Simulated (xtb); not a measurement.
# GFN2-xTB run of C2H8Si2 (SMILES C1[SiH2]C[SiH2]1)

What is the electronic atomisation energy of C2H8Si2 at GFN2-xTB? 

Program for the calculation: xtb 6.7.1.

8 further runs of the same task are left out: 8 set aside as unsound or not needed.

## Step 1: Starting point

The species is C2H8Si2 (12 atoms), meant as a singlet with charge 0. As SMILES, `C1[SiH2]C[SiH2]1`. The coordinates come from a PBE0-D4/def2-TZVP relaxation.

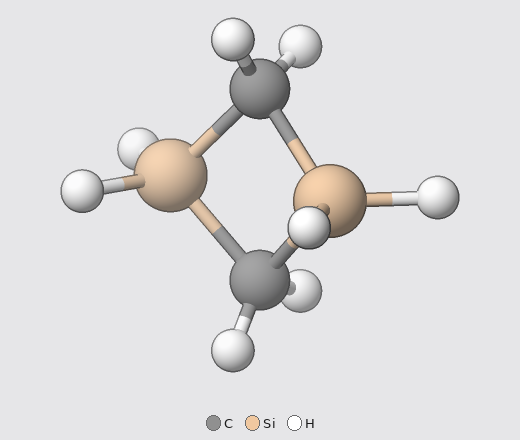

The structure, seen from a chosen angle (carbon grey, silicon light orange, hydrogen white).

## Step 2: Energy and forces at GFN2-xTB

struc.tmol reads:

```
$coord
     -0.790661410543      0.475833038181     -2.389936629814  c
      2.351386216872      0.347520634319     -0.685214692789  si
      0.719796680870     -0.006236096211      2.478375812447  c
     -2.249907923979     -0.760425792549      0.632680306525  si
     -1.019318271623     -0.624365511576     -4.113366855473  h
     -1.367783769004      2.424329645282     -2.766748019065  h
      4.016612877892      2.597995476136     -0.978878132556  h
      3.820270333543     -1.951898114126     -1.368728632066  h
      0.562760439914      1.808089956042      3.455364218878  h
      1.436758772553     -1.408223908071      3.802695880584  h
     -2.730276304859     -3.529063537739      0.507580437074  h
     -4.604506675263      0.522131328234      1.490238021880  h
$end
```

On the command line:

```bash
$ xtb struc.tmol --grad --gfn 2 -P 1 > xtb.out 2> xtb.err
```

Log:

```text
* xtb version 6.7.1
[...]
          :  # basis functions                  36          :
[...]
          :  # electrons                        24          :
[...]
          :  Hamiltonian                  GFN2-xTB          :
[...]
          :  net charge                          0          :
          :  unpaired electrons                  0          :
[...]
   *** convergence criteria satisfied after 13 iterations ***
[...]
         ::                     SUMMARY                     ::
         :::::::::::::::::::::::::::::::::::::::::::::::::::::
         :: total energy             -11.767665990620 Eh    ::
         :: gradient norm              0.051507093999 Eh/a0 ::
         :: HOMO-LUMO gap              4.827438899135 eV    ::
         ::.................................................::
         :: SCC energy               -11.915171334427 Eh    ::
         :: -> isotropic ES            0.029191246535 Eh    ::
         :: -> anisotropic ES          0.005081527108 Eh    ::
         :: -> anisotropic XC          0.006816730693 Eh    ::
         :: -> dispersion             -0.008128282654 Eh    ::
         :: repulsion energy           0.147505343807 Eh    ::
         :: add. restraining           0.000000000000 Eh    ::
         :: total charge              -0.000000000000 e     ::
         :::::::::::::::::::::::::::::::::::::::::::::::::::::
[...]
        12        2.0000           -0.3743467             -10.1865 (HOMO)
        13                         -0.1969416              -5.3591 (LUMO)
[...]
     #   Z          covCN         q      C6AA      α(0)
     1   6 c        3.600    -0.266    26.639     7.465
     2  14 si       4.304     0.467    97.475    18.878
     3   6 c        3.600    -0.266    26.639     7.465
     4  14 si       4.304     0.467    97.475    18.878
     5   1 h        0.925     0.015     2.817     2.625
     6   1 h        0.924     0.014     2.831     2.631
     7   1 h        0.910    -0.114     6.094     3.862
     8   1 h        0.910    -0.115     6.116     3.868
     9   1 h        0.924     0.014     2.831     2.631
    10   1 h        0.925     0.015     2.817     2.625
    11   1 h        0.910    -0.115     6.116     3.868
    12   1 h        0.910    -0.114     6.095     3.862
[...]
          | TOTAL ENERGY              -11.767665990620 Eh   |
          | GRADIENT NORM               0.051507093999 Eh/α |
          | HOMO-LUMO GAP               4.827438899135 eV   |
           -------------------------------------------------
[...]
```

Standard error:

```text
normal termination of xtb
```

Wall time 0.042 s (1 thread of Intel Xeon Platinum 8259CL at 2.50GHz (Skylake/Cascade Lake), shared host).

## Step 3: The C atom: the energy at GFN2-xTB

input.xyz reads:

```xyz
1

C      0.00000     0.00000     0.00000
```

Run the same way, it converges to -1.79330 Eh (log not shown).

## Step 4: The H atom: a single-point energy at GFN2-xTB

start.xyz reads:

```xyz
1
H
H      0.000000     0.000000     0.000000
```

Run the same way, it converges to -0.39348 Eh (log not shown).

## Step 5: The Si atom: a single-point energy at GFN2-xTB

input.inp reads:

```
$chrg 0
$spin 2
$end
```

coord reads:

```
$coord angs
     0.0000000     0.0000000     0.0000000  Si
$end
```

Run the same way, it converges to -1.56961 Eh (log not shown).

## Step 6: Summary of results

Level: GFN2-xTB.

| quantity | value |
| --- | --- |
| molecule: total energy | -11.76767 Eh |
| molecule: dipole moment | 0.28 D |
| molecule: HOMO energy | -10.19 eV |
| molecule: LUMO energy | -5.36 eV |
| molecule: HOMO–LUMO gap | 4.83 eV |
| molecule: dispersion energy | -21.34 kJ/mol |
| molecule: largest force on an atom | 1.729 eV/Å |
| molecule: mean polarisability (D4 model) | 78.7 bohr³ |
| C atom: total energy | -1.79330 Eh |
| C atom: dipole moment | 0.00 D |
| C atom: HOMO energy (partly filled) | -12.88 eV |
| C atom: LUMO energy | -12.88 eV |
| C atom: mean polarisability (D4 model) | 12.3 bohr³ |
| H atom: total energy | -0.39348 Eh |
| H atom: dipole moment | 0.00 D |
| H atom: HOMO energy (partly filled) | -10.71 eV |
| H atom: mean polarisability (D4 model) | 5.0 bohr³ |
| Si atom: total energy | -1.56961 Eh |
| Si atom: dipole moment | 0.00 D |
| Si atom: HOMO energy (partly filled) | -4.84 eV |
| Si atom: LUMO energy | -4.84 eV |
| Si atom: mean polarisability (D4 model) | 38.9 bohr³ |
| electronic atomisation energy | 51.538 eV |

The method runs without spin polarisation, so open shells lack the exchange term that lowers high spin: such energies come out too high. The largest force (molecule) is 1.73 eV/Å: the shape isn't a stationary point for this species at this level. Taking the molecule apart into free atoms costs 51.54 eV (4973 kJ/mol), before zero-point energy and without spin-orbit coupling. Tight-binding and semi-empirical models aren't fitted to free atoms, so this value can be far from the true one.
